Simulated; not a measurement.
# C$_{3}$H$_{10}$MoN$_{2}$O$_{2}$ (SMILES C[N]=[Mo](=[O])([OH])[N](C)C): what the fields show

Input

```
crystal:
  periodic: [false, false, false]
  atoms:
    - {symbol: C, position_ang: [0.162659, -1.968294, 2.397891]}
    - {symbol: N, position_ang: [0.502497, -0.963964, 1.453590]}
    - {symbol: Mo, position_ang: [0.354791, 0.644849, 0.829081]}
    - {symbol: O, position_ang: [-0.790092, 1.556548, 1.677847]}
    - {symbol: O, position_ang: [2.087383, 1.442516, 0.913163]}
    - {symbol: N, position_ang: [-0.222339, 0.434636, -0.996850]}
    - {symbol: C, position_ang: [-0.797276, 1.574270, -1.676760]}
    - {symbol: C, position_ang: [-0.212715, -0.761636, -1.801797]}
    - {symbol: H, position_ang: [-0.196637, -2.862506, 1.876267]}
    - {symbol: H, position_ang: [1.047300, -2.258173, 2.975223]}
    - {symbol: H, position_ang: [-0.617468, -1.636309, 3.092168]}
    - {symbol: H, position_ang: [2.144637, 2.399973, 0.964934]}
    - {symbol: H, position_ang: [-0.837322, 2.446702, -1.020848]}
    - {symbol: H, position_ang: [-1.822860, 1.357155, -2.003455]}
    - {symbol: H, position_ang: [-0.207176, 1.842059, -2.562788]}
    - {symbol: H, position_ang: [0.197130, -1.595901, -1.235454]}
    - {symbol: H, position_ang: [-1.229589, -1.019866, -2.128234]}
    - {symbol: H, position_ang: [0.399576, -0.620858, -2.702277]}
basis:
  gaussian: {orbitals: def2-TZVPP}
hamiltonian: {xc: pbe0, dispersion: d4}
output: {orbitals: {seedname: orbitals}}
```

Launched as:

```sh
dft run in.yaml --threads 4 --pin off --events-out ev --progress --plain --max-ram 66560MiB --backend cuda --devices 0, --max-vram 37GiB
```

Geometry: PBE0-D4/def2-TZVP; core potentials replace the inner electrons of Mo.

The calculation used RKS PBE0-D4/def2-TZVPP.

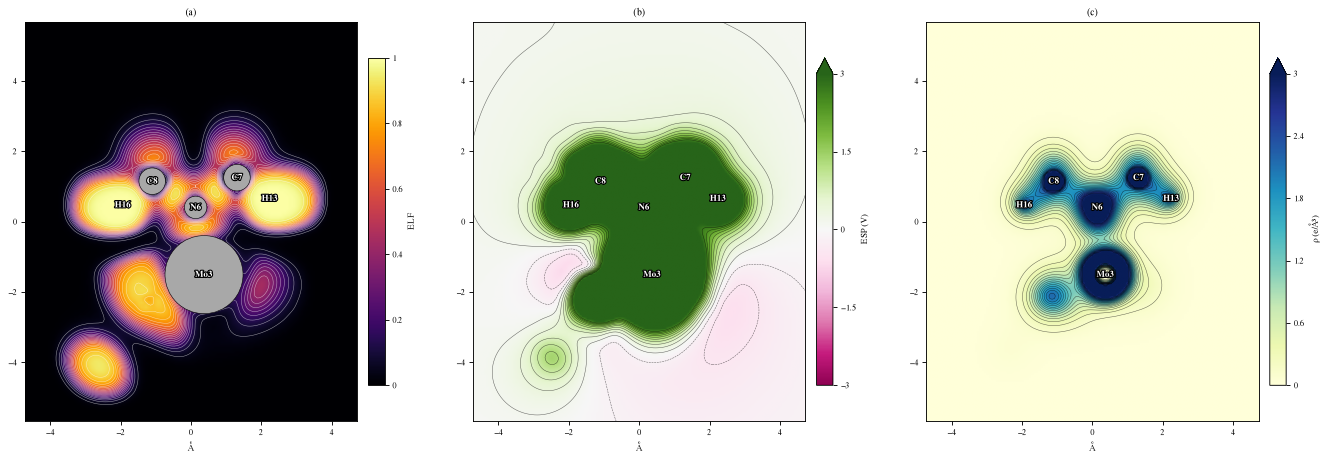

Figure 1. (a) electron localisation function; (b) molecular electrostatic potential; (c) electron density on the plane of atoms C7, N6 and C8. Grey discs cover the atomic cores in the ELF map.

What do the fields say about this system?

Atoms in the plane: Mo, N, C and H.
C–N (1.45 Å): the density is about 1.9 e/Å³ at the midpoint; the ELF peaks at about 0.90 between the atoms; a covalent bond.
Mo–N (1.93 Å): ρ is about 1.1 e/Å³ halfway; the ELF peaks at about 0.90 in the valence shell of N, 0.6 Å from its nucleus, and is about 0.35 at the midpoint.
C–H (1.09 Å): the density is about 2.1 e/Å³ at the midpoint; the ELF climbs to about 1 towards the hydrogen, as it does in any bond to H: an ordinary covalent bond to hydrogen.
In this plane, outside the dense part of the molecule, the potential is most negative (−0.7 V) near N2, which lies off the plane.

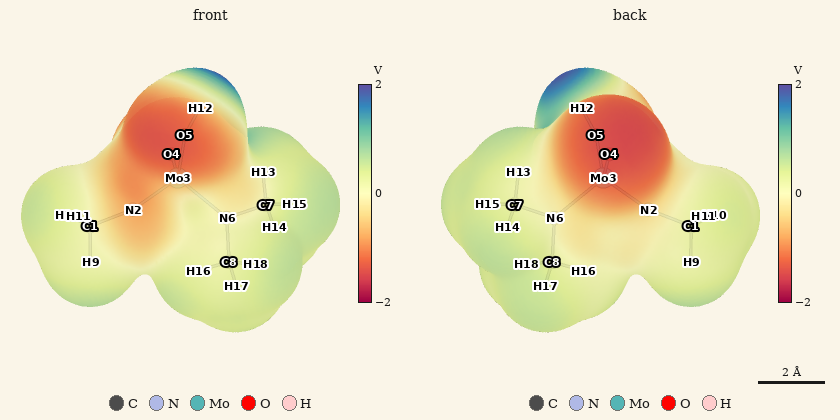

Figure 2. The electrostatic potential painted on the density surface at 0.001 e/bohr³, seen from the front and from behind; the colour scale runs from red (negative) to blue (positive).

Which sites attract a positive test charge, and which a negative one?

A positive charge is drawn to the negative regions and a negative charge to the positive ones. The most negative region (about −1.5 V) lies over O4, the most positive (about +1.8 V) over H12. O4 is a likely acceptor of a hydrogen bond.

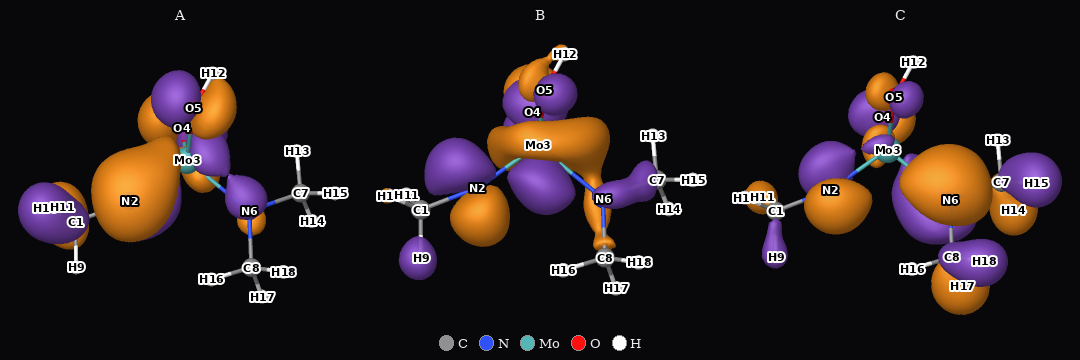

Figure 3. Three frontier orbitals at ±0.1 Å⁻³ᐟ² (orange and purple are the two phases), in no order.

Which picture is the HOMO−1, the HOMO and the LUMO?

A is the HOMO−1 (−7.31 eV). Its weight (Hirshfeld) is mainly on N2 (about 40 %), Mo3 (about 15 %), O4 (about 15 %), O5 (about 10 %) and C1 (about 10 %). C is the HOMO (−6.75 eV). By Hirshfeld shares it lies mainly on N6 (about 40 %), N2 (about 10 %), Mo3 (about 10 %), O4 (about 10 %) and C8 (about 5 %). B is the LUMO (−1.10 eV). It lies mainly on Mo3 (about 50 %), N2 (about 15 %) and O4 (about 10 %).

What is the HOMO–LUMO gap?

5.65 eV between the orbital energies.

Time and hardware: the PBE0-D4/def2-TZVPP single point behind this (18 atoms in its input) took 3.1 s on one NVIDIA H100 GPU, with 4 threads of AMD EPYC 7R13. The host and GPU were shared, so the time is rough. The program was a development build.
